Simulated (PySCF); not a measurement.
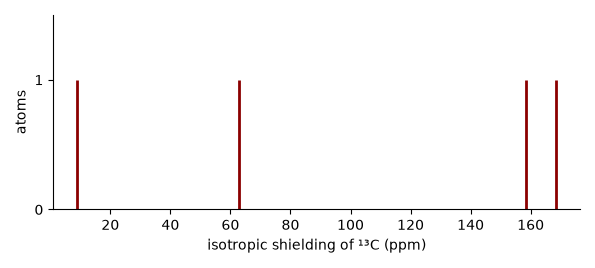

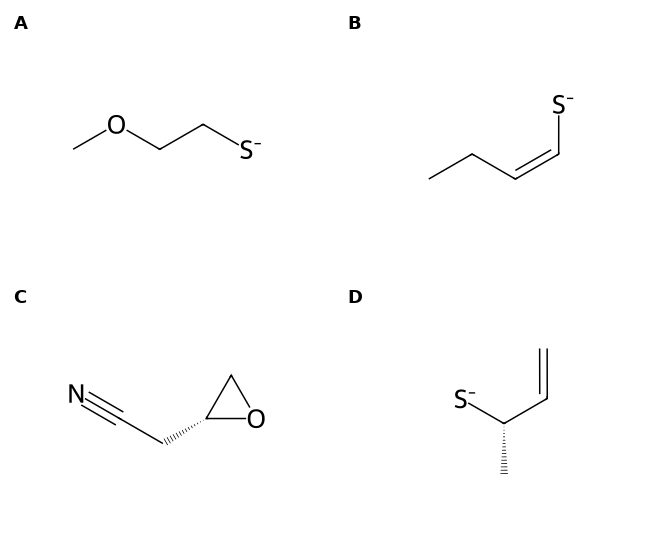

The sticks are computed shieldings of one of the molecules, for one fixed geometry (PBE0-D3(BJ)/def2-SVP) with near-equal lines merged to their mean. Low shielding means a high chemical shift. Method: GIAO ωB97X-D/pcSseg-2 NMR shielding, non-relativistic, gas phase (PySCF 2.14.0).

### Which molecule gives this pattern?

B, `CC/C=C\[S-]`. Its 4 C atoms give lines at 8.9, 62.9, 158.3, 168.5 ppm.

Run times: 4 timed runs behind this (wB97X-D/pcSseg-2 NMR shielding; inputs of 11 to 12 atoms) took 33 to 50 s of wall time each, on one thread (processor not recorded).
